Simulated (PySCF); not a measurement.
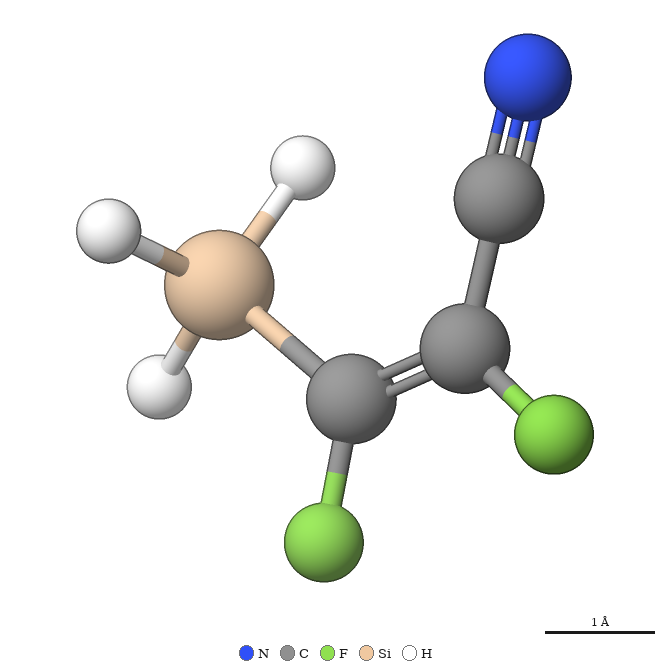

Rendered structure (ball-and-stick style). Multiple sticks mark multiple bonds (one Kekulé form).

The geometry was computed by an optimisation with GFN2-xTB. No frequency run is at hand to confirm it as a minimum.

What does the picture show?

The molecule is C3H3F2NSi. Its SMILES string is `N#C/C(F)=C(/F)[SiH3]`. It has no ring. Among its groups: nitrile, alkene, C–F bond, Si–H bond. This geometry has C1 symmetry. Coordination: 1 C linear; 2 C trigonal planar; 1 Si tetrahedral.

Timing: the TDDFT wB97X-D/def2-SVPD run behind this (10 atoms in its input) needed 30 s of wall time on one thread of Arm Neoverse V1, with a peak memory of 0.72 GiB. The host was shared with other jobs.
